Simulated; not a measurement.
# C4H10O (2-methyl-1-propanol): a chain of runs

Aim: a structure relaxation (singlet C4H10O, B97/STO-3G), then a structure relaxation (singlet C4H10O, B97/STO-3G), then a band of images between two shapes (singlet C4H10O, B97/STO-3G), then a transition-state search (singlet C4H10O, B97/STO-3G), then vibrational wavenumbers (singlet C4H10O, B97/STO-3G), then the energy (singlet C4H10O, MP2/def2-SVP) of C4H10O and its partners. 

Program for the calculation: unnamed code.

## (1) The system as given

The species is C4H10O (15 atoms), typed as a singlet with charge 0. SMILES: `CC(C)CO`. The shape is that of a PBE0-D4/def2-TZVP optimisation. The run starts from this shape.

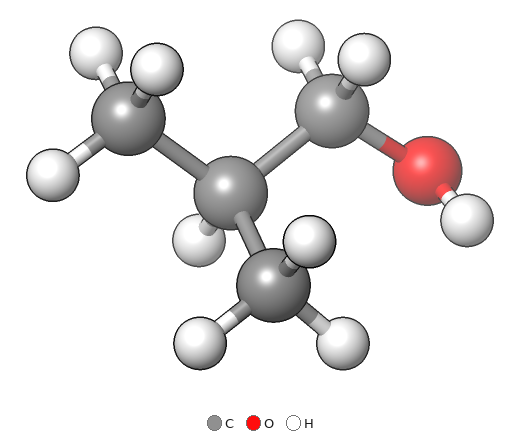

Viewed from a chosen angle; carbon grey, oxygen red, hydrogen white.

## (2) A geometry optimisation at B97/STO-3G (run 1)

The input, molecule.yaml:

```yaml
crystal:
  periodic: [false, false, false]
  atoms:
    - {symbol: C, position_ang: [-0.894400, -0.093100, 1.101200]}
    - {symbol: C, position_ang: [0.344700, 0.123400, 0.245900]}
    - {symbol: C, position_ang: [1.128800, -1.169000, 0.078800]}
    - {symbol: C, position_ang: [-0.012300, 0.687300, -1.122400]}
    - {symbol: O, position_ang: [-0.647600, 1.946300, -1.078300]}
    - {symbol: H, position_ang: [-1.432100, 0.840900, 1.285900]}
    - {symbol: H, position_ang: [-0.631200, -0.507000, 2.077500]}
    - {symbol: H, position_ang: [-1.582400, -0.796400, 0.619200]}
    - {symbol: H, position_ang: [0.983900, 0.863600, 0.742600]}
    - {symbol: H, position_ang: [2.031500, -1.015500, -0.518300]}
    - {symbol: H, position_ang: [0.523400, -1.931600, -0.421700]}
    - {symbol: H, position_ang: [1.433000, -1.573600, 1.046800]}
    - {symbol: H, position_ang: [0.899800, 0.836400, -1.706300]}
    - {symbol: H, position_ang: [-0.629200, -0.045900, -1.666100]}
    - {symbol: H, position_ang: [-1.515900, 1.834100, -0.684800]}
basis:
  gaussian: {orbitals: STO-3G}
magnetization: {spin_polarized: false}
hamiltonian: {xc: {name: B97}}
relax: {}
```

Started as:

```
$ dft run molecule.yaml --threads 1 --pin off --max-ram 2610MiB --events-out events.jsonl --progress --plain --runs-dir runs
```

Standard output:

```text
Warning: RAYON_NUM_THREADS=1 ignored (pool sized by the plan → 1); use --threads N
The last accepted step is kept in runs//last_step.txt (removed where the run ends without a failure and the disk answers)
[... 67 lines left out ...]
Total energy: -6277.14252813 eV, -230.6807331088 hartree
[... 15 lines left out ...]
Dipole moment:    -0.106255    -0.233227     0.130697 e Å
```

Wall time 58 s (1 thread of Intel Xeon Platinum 8259CL at 2.50GHz (Skylake/Cascade Lake), shared host); peak memory 0.2 GiB.

Steps, from the record of the run:

| step | energy from the first frame kept (eV) | largest force (eV/Å) |
| --- | --- | --- |
| 1 | 0.0000 | 4.6066 |
| 2 | -0.3309 | 1.0793 |
| 3 | -0.3584 | 0.2282 |
| 4 | -0.3601 | 0.0632 |
| 5 | -0.3605 | 0.0167 |
| 6 | -0.3607 | 0.0183 |
| 7 | -0.3607 | 0.0043 |

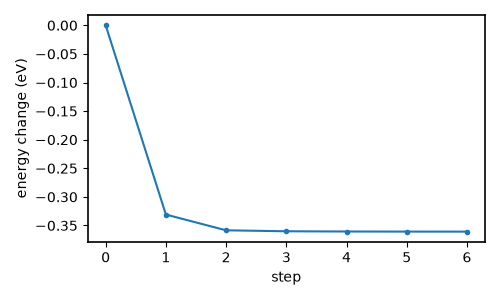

Energy along the run.

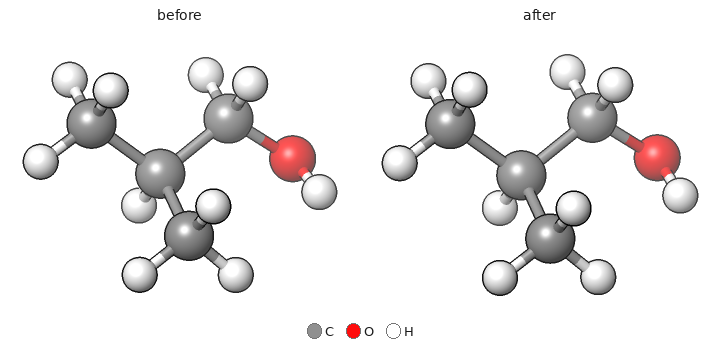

Before and after, at one scale.

After the run. Bond lengths: C1–C2 1.562 Å, C2–C3 1.562 Å, C2–C4 1.584 Å, C4–O5 1.465 Å, C1–H6 1.103 Å, C1–H7 1.102 Å, C1–H8 1.102 Å, C2–H9 1.108 Å, C3–H10 1.102 Å, C3–H11 1.102 Å, C3–H12 1.102 Å, C4–H13 1.111 Å, C4–H14 1.117 Å, O5–H15 1.027 Å. Some angles: C1–C2–C3 110.8°, C1–C2–C4 111.7°, C3–C2–C4 109.8°, C2–C4–O5 114.7°, C1–C2–H9 108.3°, C3–C2–H9 108.5°, C4–C2–H9 107.6°, C2–C1–H6 111.1°, C2–C1–H7 110.3°, C2–C1–H8 110.8°.

## (3) Rotamer: a geometry optimisation at B97/STO-3G (run 2)

The input, molecule.yaml:

```yaml
basis:
  gaussian: {orbitals: STO-3G}
crystal:
  periodic: [false, false, false]
  atoms:
    - {symbol: C, position_ang: [2.323384, 1.613287, -1.258971]}
    - {symbol: C, position_ang: [1.301424, 0.681044, -1.891664]}
    - {symbol: C, position_ang: [1.836157, -0.739915, -1.980949]}
    - {symbol: C, position_ang: [-0.012300, 0.687300, -1.122400]}
    - {symbol: O, position_ang: [-0.647600, 1.946300, -1.078300]}
    - {symbol: H, position_ang: [1.979329, 2.651133, -1.249312]}
    - {symbol: H, position_ang: [3.266357, 1.595924, -1.810559]}
    - {symbol: H, position_ang: [2.538754, 1.312826, -0.227643]}
    - {symbol: H, position_ang: [1.083423, 1.041567, -2.904423]}
    - {symbol: H, position_ang: [1.113847, -1.410773, -2.453364]}
    - {symbol: H, position_ang: [2.058788, -1.137090, -0.985332]}
    - {symbol: H, position_ang: [2.759003, -0.778005, -2.564187]}
    - {symbol: H, position_ang: [-0.723758, 0.013675, -1.607326]}
    - {symbol: H, position_ang: [0.161596, 0.298507, -0.106350]}
    - {symbol: H, position_ang: [-1.515900, 1.834100, -0.684800]}
hamiltonian: {xc: {name: B97}}
relax: {}
```

Started as:

```
$ dft run molecule.yaml --threads 1 --pin off --max-ram 2610MiB --events-out events.jsonl --progress --plain --runs-dir runs
```

Standard output, shortened:

```text
Warning: RAYON_NUM_THREADS=1 ignored (pool sized by the plan → 1); use --threads N
[... 1 set-up line as earlier in the session ...]
[... 60 lines left out ...]
Total energy: -6277.12016616 eV, -230.6799113214 hartree
[... 15 lines left out ...]
Dipole moment:    -0.110182    -0.202061     0.114580 e Å
```

Wall time 48 s (1 thread of Intel Xeon Platinum 8259CL at 2.50GHz (Skylake/Cascade Lake), shared host); peak memory 0.2 GiB.

Steps, from the record of the run:

| step | energy from the first frame kept (eV) | largest force (eV/Å) |
| --- | --- | --- |
| 1 | 0.0000 | 5.4752 |
| 2 | -0.4143 | 0.9632 |
| 3 | -0.4392 | 0.2930 |
| 4 | -0.4412 | 0.0965 |
| 5 | -0.4418 | 0.0170 |
| 6 | -0.4418 | 0.0060 |

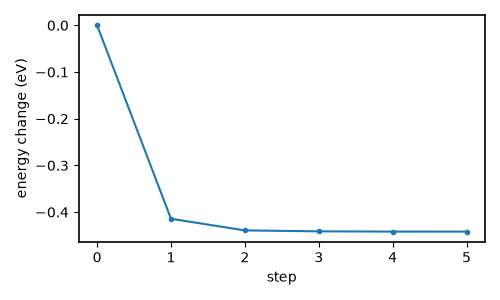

Energy along the run.

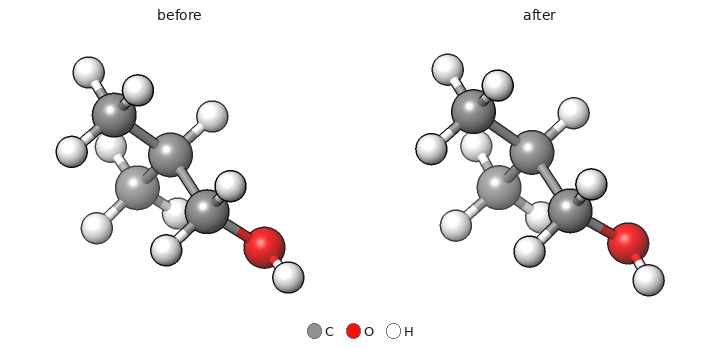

Before and after, at one scale.

After the run. Bond lengths: C1–C2 1.561 Å, C2–C3 1.562 Å, C2–C4 1.571 Å, C4–O5 1.470 Å, C1–H6 1.102 Å, C1–H7 1.102 Å, C1–H8 1.102 Å, C2–H9 1.108 Å, C3–H10 1.102 Å, C3–H11 1.102 Å, C3–H12 1.102 Å, C4–H13 1.117 Å, C4–H14 1.117 Å, O5–H15 1.028 Å. Some angles: C1–C2–C3 111.5°, C1–C2–C4 110.6°, C3–C2–C4 110.4°, C2–C4–O5 108.0°, C1–C2–H9 108.3°, C3–C2–H9 108.5°, C4–C2–H9 107.4°, C2–C1–H6 109.9°, C2–C1–H7 110.6°, C2–C1–H8 110.6°.

## (4) A band of images between two shapes at B97/STO-3G (run 3)

The input, input.yaml:

```yaml
basis:
  gaussian:
    orbitals: STO-3G
crystal:
  periodic: [false, false, false]
  atoms:
    - {symbol: C, position_ang: [-0.925154, -0.114277, 1.131700]}
    - {symbol: C, position_ang: [0.344628, 0.125910, 0.253615]}
    - {symbol: C, position_ang: [1.161553, -1.194927, 0.086317]}
    - {symbol: C, position_ang: [-0.030991, 0.707527, -1.171099]}
    - {symbol: O, position_ang: [-0.618117, 2.049056, -1.149615]}
    - {symbol: H, position_ang: [-1.475953, 0.826073, 1.298753]}
    - {symbol: H, position_ang: [-0.639313, -0.517309, 2.116399]}
    - {symbol: H, position_ang: [-1.603981, -0.835574, 0.647756]}
    - {symbol: H, position_ang: [0.984421, 0.873143, 0.763126]}
    - {symbol: H, position_ang: [2.076543, -1.013238, -0.500311]}
    - {symbol: H, position_ang: [0.561886, -1.959540, -0.433971]}
    - {symbol: H, position_ang: [1.453883, -1.595756, 1.070275]}
    - {symbol: H, position_ang: [0.901505, 0.800423, -1.767137]}
    - {symbol: H, position_ang: [-0.689166, -0.030095, -1.691447]}
    - {symbol: H, position_ang: [-1.501744, 1.878485, -0.654363]}
hamiltonian:
  xc: {name: B97}
neb:
  images: 5
  max_iterations: 60
  climbing: true
  final_atoms:
    - {symbol: C, position_ang: [2.320802, 1.635690, -1.241671]}
    - {symbol: C, position_ang: [1.296951, 0.661997, -1.905628]}
    - {symbol: C, position_ang: [1.863599, -0.790677, -1.993800]}
    - {symbol: C, position_ang: [-0.064142, 0.671831, -1.120923]}
    - {symbol: O, position_ang: [-0.600886, 2.039368, -1.160120]}
    - {symbol: H, position_ang: [1.884259, 2.644372, -1.165497]}
    - {symbol: H, position_ang: [3.244291, 1.693412, -1.839951]}
    - {symbol: H, position_ang: [2.583221, 1.291178, -0.228281]}
    - {symbol: H, position_ang: [1.090421, 1.021986, -2.932871]}
    - {symbol: H, position_ang: [1.144698, -1.460290, -2.493243]}
    - {symbol: H, position_ang: [2.068884, -1.189739, -0.987163]}
    - {symbol: H, position_ang: [2.803969, -0.801196, -2.567790]}
    - {symbol: H, position_ang: [-0.761574, -0.060546, -1.595777]}
    - {symbol: H, position_ang: [0.115269, 0.324224, -0.074455]}
    - {symbol: H, position_ang: [-1.467258, 1.928270, -0.618410]}
```

Started as:

```
$ dft run input.yaml --threads 1 --pin off --max-ram 2610MiB --events-out events.jsonl --progress --plain --runs-dir runs
```

Standard output:

```text
Warning: RAYON_NUM_THREADS=1 ignored (pool sized by the plan → 1); use --threads N
[... 422 lines left out ...]
Total energy: -6277.05099271 eV, -230.6773692440 hartree
[... 15 lines left out ...]
Dipole moment:    -0.133627    -0.209261    -0.127792 e Å
this run last wrote the band of iteration 8 to runs//neb_band.json
```

Wall time 7.9 min (1 thread of Intel Xeon Platinum 8259CL at 2.50GHz (Skylake/Cascade Lake), shared host); peak memory 0.2 GiB.

## (5) Saddle: a saddle-point search at B97/STO-3G (run 4)

The input, job.yaml:

```yaml
crystal:
  periodic: [false, false, false]
  atoms:
    - {symbol: C, position_ang: [-0.890019, -0.127929, 1.193213]}
    - {symbol: C, position_ang: [0.365901, 0.096946, 0.294440]}
    - {symbol: C, position_ang: [1.153164, -1.231727, 0.064328]}
    - {symbol: C, position_ang: [-0.044712, 0.741714, -1.086038]}
    - {symbol: O, position_ang: [-0.654029, 2.068393, -0.872413]}
    - {symbol: H, position_ang: [-1.439724, 0.820158, 1.309637]}
    - {symbol: H, position_ang: [-0.595576, -0.487931, 2.191987]}
    - {symbol: H, position_ang: [-1.565665, -0.872483, 0.741306]}
    - {symbol: H, position_ang: [1.033237, 0.817420, 0.807145]}
    - {symbol: H, position_ang: [2.051970, -1.049868, -0.546974]}
    - {symbol: H, position_ang: [0.523927, -1.972578, -0.455414]}
    - {symbol: H, position_ang: [1.470209, -1.663395, 1.027280]}
    - {symbol: H, position_ang: [0.875130, 0.853896, -1.707690]}
    - {symbol: H, position_ang: [-0.722224, 0.043261, -1.623340]}
    - {symbol: H, position_ang: [-1.561588, 1.964024, -1.337469]}
basis:
  gaussian:
    orbitals: STO-3G
saddle:
  max_steps: 60
hamiltonian:
  xc: {name: B97}
```

Started as:

```
$ dft run job.yaml --threads 1 --pin off --max-ram 2610MiB --events-out events.jsonl --progress --plain --runs-dir runs
```

Standard output:

```text
Warning: RAYON_NUM_THREADS=1 ignored (pool sized by the plan → 1); use --threads N
[... 481 lines left out ...]
Total energy: -6277.05109657 eV, -230.6773730609 hartree
[... 15 lines left out ...]
Dipole moment:    -0.130539    -0.209836    -0.130427 e Å
```

Wall time 7.3 min (1 thread of Intel Xeon Platinum 8259CL at 2.50GHz (Skylake/Cascade Lake), shared host); peak memory 0.19 GiB.

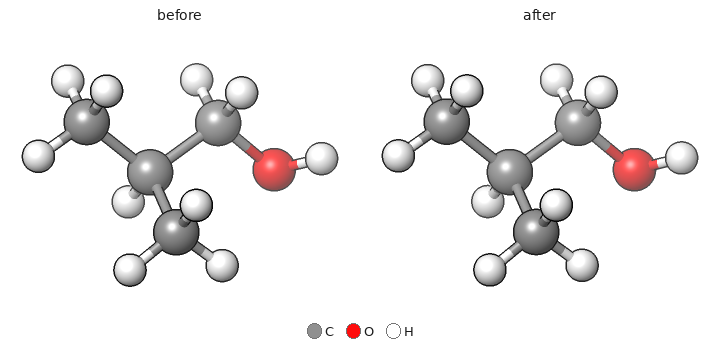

Before and after, at one scale.

After the run. Bond lengths: C1–C2 1.561 Å, C2–C3 1.561 Å, C2–C4 1.578 Å, C4–O5 1.476 Å, C1–H6 1.102 Å, C1–H7 1.102 Å, C1–H8 1.102 Å, C2–H9 1.108 Å, C3–H10 1.102 Å, C3–H11 1.102 Å, C3–H12 1.102 Å, C4–H13 1.116 Å, C4–H14 1.112 Å, O5–H15 1.025 Å. Some angles: C1–C2–C3 111.6°, C1–C2–C4 110.6°, C3–C2–C4 110.4°, C2–C4–O5 110.4°, C1–C2–H9 108.2°, C3–C2–H9 108.6°, C4–C2–H9 107.3°, C2–C1–H6 109.8°, C2–C1–H7 110.7°, C2–C1–H8 110.7°.

## (6) Saddle: the harmonic vibrations at B97/STO-3G (run 5)

The input, input.yaml:

```yaml
crystal:
  periodic: [false, false, false]
  atoms:
    - symbol: C
      position_ang: [-0.888439, -0.125192, 1.193923]
    - symbol: C
      position_ang: [0.368271, 0.097470, 0.295773]
    - symbol: C
      position_ang: [1.150915, -1.233422, 0.063021]
    - symbol: C
      position_ang: [-0.042681, 0.743895, -1.084232]
    - symbol: O
      position_ang: [-0.665116, 2.064447, -0.868993]
    - symbol: H
      position_ang: [-1.437176, 0.823624, 1.308879]
    - symbol: H
      position_ang: [-0.594923, -0.484940, 2.193034]
    - symbol: H
      position_ang: [-1.564401, -0.869439, 0.741987]
    - symbol: H
      position_ang: [1.037857, 0.815327, 0.809186]
    - symbol: H
      position_ang: [2.049309, -1.054555, -0.549817]
    - symbol: H
      position_ang: [0.517916, -1.971537, -0.456023]
    - symbol: H
      position_ang: [1.468282, -1.667002, 1.025028]
    - symbol: H
      position_ang: [0.878872, 0.865777, -1.701648]
    - symbol: H
      position_ang: [-0.712064, 0.041277, -1.626325]
    - symbol: H
      position_ang: [-1.566620, 1.954171, -1.343795]
basis:
  gaussian:
    orbitals: STO-3G
hamiltonian:
  xc: {name: B97}
phonons:
  amplitude: 0.02
  temperatures:
    t_min: 298.15
    t_max: 298.15
    t_step: 1
```

Started as:

```
$ dft run input.yaml --threads 1 --pin off --max-ram 2610MiB --events-out events.jsonl --progress --plain --runs-dir runs
```

Standard output:

```text
Warning: RAYON_NUM_THREADS=1 ignored (pool sized by the plan → 1); use --threads N
[... 492 lines left out ...]
WARN: phonons: modes at or below zero, which the zero-point energy, F, S and C_V leave out: 1, the lowest at -343.79 cm⁻¹. A minimum has none, and a first-order saddle one
Total energy: -6277.05109432 eV, -230.6773729782 hartree
[... 15 lines left out ...]
Dipole moment:    -0.130539    -0.209836    -0.130426 e Å
Vibrations: -343.79 105.01 211.97 218.75 248.66 347.11 422.76 484.65 863.40 955.16 1008.82 1024.01 1047.98 1129.92 1202.71 1231.79 1285.46 1352.96 1422.27 1489.60 1495.14 1558.23 1565.27 1579.76 1660.04 1683.16 1685.36 1689.99 1693.87 3245.18 3301.13 3301.48 3355.56 3367.80 3469.37 3470.93 3472.62 3475.34 3739.65 cm⁻¹, zero-point energy 4.020984 eV
```

Run time: 7.9 min. Hardware: 1 thread of Intel Xeon Platinum 8259CL at 2.50GHz (Skylake/Cascade Lake), shared host; peak memory 0.2 GiB.

## (7) Saddle: the energy at MP2/def2-SVP (run 6)

The input, input.yaml:

```yaml
crystal:
  periodic: [false, false, false]
  atoms:
    - {symbol: C, position_ang: [-0.888439, -0.125192, 1.193923]}
    - {symbol: C, position_ang: [0.368271, 0.097470, 0.295773]}
    - {symbol: C, position_ang: [1.150915, -1.233422, 0.063021]}
    - {symbol: C, position_ang: [-0.042681, 0.743895, -1.084232]}
    - {symbol: O, position_ang: [-0.665116, 2.064447, -0.868993]}
    - {symbol: H, position_ang: [-1.437176, 0.823624, 1.308879]}
    - {symbol: H, position_ang: [-0.594923, -0.484940, 2.193034]}
    - {symbol: H, position_ang: [-1.564401, -0.869439, 0.741987]}
    - {symbol: H, position_ang: [1.037857, 0.815327, 0.809186]}
    - {symbol: H, position_ang: [2.049309, -1.054555, -0.549817]}
    - {symbol: H, position_ang: [0.517916, -1.971537, -0.456023]}
    - {symbol: H, position_ang: [1.468282, -1.667002, 1.025028]}
    - {symbol: H, position_ang: [0.878872, 0.865777, -1.701648]}
    - {symbol: H, position_ang: [-0.712064, 0.041277, -1.626325]}
    - {symbol: H, position_ang: [-1.566620, 1.954171, -1.343795]}
basis:
  gaussian:
    orbitals: def2-SVP
correlation:
  method: mp2
```

Started as:

```
$ dft run input.yaml --threads 1 --pin off --max-ram 2610MiB --events-out events.jsonl --progress --plain --runs-dir runs
```

Standard output:

```text
Warning: RAYON_NUM_THREADS=1 ignored (pool sized by the plan → 1); use --threads N
Functional definition: HF
  name "HF"
  exchange = exact_x
  correlation = 0
1240 factors; integrals over basis functions are off by at most 1.3e-3 eV
mean field evaluation 1: about -6308.5898 eV, gradient 3.6e1 eV
mean field evaluation 2: about -6308.5950 eV, gradient 3.6e1 eV
mean field evaluation 4: about -6312.0461 eV, gradient 4.4e0 eV
mean field evaluation 8: about -6312.0993 eV, gradient 1.8e-4 eV
mean field -6312.09933357 eV, -231.9653720142 hartree, gradient 1.8e-6 eV, S^2 0.000000; 0 other end points of the search recorded, 0 dependent functions left out
5 core orbitals not correlated: weight in the atoms' cores, before any rotation towards them, 1.000 or more for the frozen orbitals, at most 0.000 for the correlated occupied ones
reference -6312.09933357 eV, -231.9653720142 hartree; 16, 16 occupied and 99, 99 virtual orbitals, 1240 factors
second order -21.07892439 eV of doubles, -0.00000000 eV of singles
Total energy: -6333.17825796 eV, -232.7400081976 hartree
```

Run time: 3.3 s. Hardware: 1 thread of Intel Xeon Platinum 8259CL at 2.50GHz (Skylake/Cascade Lake), shared host; peak memory 0.25 GiB.

## (8) Summary of results

| quantity | value |
| --- | --- |
| run 1, B97/STO-3G: total energy at the end | -230.68073 Eh |
| run 1, B97/STO-3G: dipole moment | 1.38 D |
| rotamer: total energy at the end | -230.67991 Eh |
| rotamer: dipole moment | 1.23 D |
| run 3, B97/STO-3G: total energy | -230.67737 Eh |
| run 3, B97/STO-3G: dipole moment | 1.34 D |
| saddle, run 4: total energy at the end | -230.67737 Eh |
| saddle, run 4: dipole moment | 1.34 D |
| saddle, run 5: total energy | -230.67737 Eh |
| saddle, run 5: dipole moment | 1.34 D |
| saddle, run 5: largest force on an atom | 0.003 eV/Å |
| saddle, run 5: lowest harmonic wavenumber | 344i cm⁻¹ (imaginary) |
| saddle, run 5: highest harmonic wavenumber | 3740 cm⁻¹ |
| saddle, run 6: total energy | -232.74001 Eh |
| saddle, run 6: correlation energy (5 core orbitals frozen) | -774.6 mEh |

In words: The optimisation (run 1, B97/STO-3G) took 6 steps and changed the energy by -0.361 eV. Mulliken charges (run 1, B97/STO-3G) run from -0.24 on O5 to +0.16 on H15; they depend strongly on the basis. The optimisation (rotamer) took 5 steps and changed the energy by -0.442 eV. Mulliken charges (rotamer) run from -0.25 on O5 to +0.16 on H15. Mulliken charges (run 3, B97/STO-3G) run from -0.25 on O5 to +0.17 on H15; they depend strongly on the basis. Mulliken charges (saddle, run 4) run from -0.25 on O5 to +0.17 on H15.
